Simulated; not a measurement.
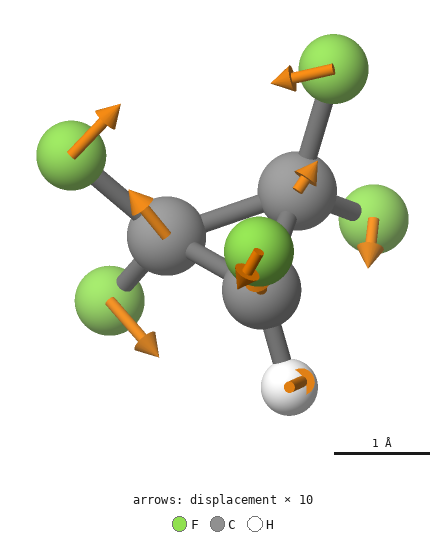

This is a relaxation of C$_{3}$HF$_{5}$ (coarse preliminary run). The starting structure is drawn; orange arrows show the displacements, magnified 10 times. The two geometries are superimposed by the best rigid fit.

Style: ball-and-stick. Shown from a free direction.

The start comes from a force field.

All numbers below come from an electronic-structure code, RKS PBE-D4/def2-SVP.

The input:
```yaml
crystal:
  periodic: [false, false, false]
  atoms:
    - {symbol: F, position_ang: [0.011000, -0.624900, 1.915200]}
    - {symbol: C, position_ang: [-0.544600, -0.201200, 0.669600]}
    - {symbol: C, position_ang: [0.190800, 0.799300, -0.145400]}
    - {symbol: F, position_ang: [-0.378600, 1.785700, -0.834600]}
    - {symbol: F, position_ang: [1.365800, 1.370800, 0.362500]}
    - {symbol: C, position_ang: [0.194700, -0.597800, -0.558100]}
    - {symbol: F, position_ang: [1.333600, -1.419800, -0.459400]}
    - {symbol: F, position_ang: [-0.470900, -0.999100, -1.678500]}
    - {symbol: H, position_ang: [-1.613300, -0.159200, 0.711700]}
basis:
  gaussian: {orbitals: def2-SVP}
hamiltonian: {xc: pbe, dispersion: d4}
relax: {f_tol: 0.03, max_steps: 200}
```

Launched with:
```bash
dft run in.yaml --threads 4 --pin off --events-out ev --progress --plain --max-ram 11315MiB
```

Describe the change and its energy.

Answer. The energy falls by 47.2 kJ/mol in 5 geometry steps. Largest force component: 3.5 eV/Å at the start, 0.014 eV/Å at the end. The atom that moves furthest after the best rigid fit is F4 (0.084 Å). By element the largest moves are F 0.084 Å, H 0.075 Å, C 0.066 Å. Some distances before and after: F1–C2 1.428 → 1.353 Å, C6–F7 1.408 → 1.340 Å, C3–F5 1.402 → 1.341 Å, C3–C6 1.457 → 1.511 Å. Bond angles that change, for instance: F4–C3–F5 104.1° → 112.4°, C6–C2–H9 122.6° → 116.2°, C2–C3–F4 124.8° → 118.4°. Cost: 9 s on 4 threads of Arm Neoverse V1, with other jobs on the host.
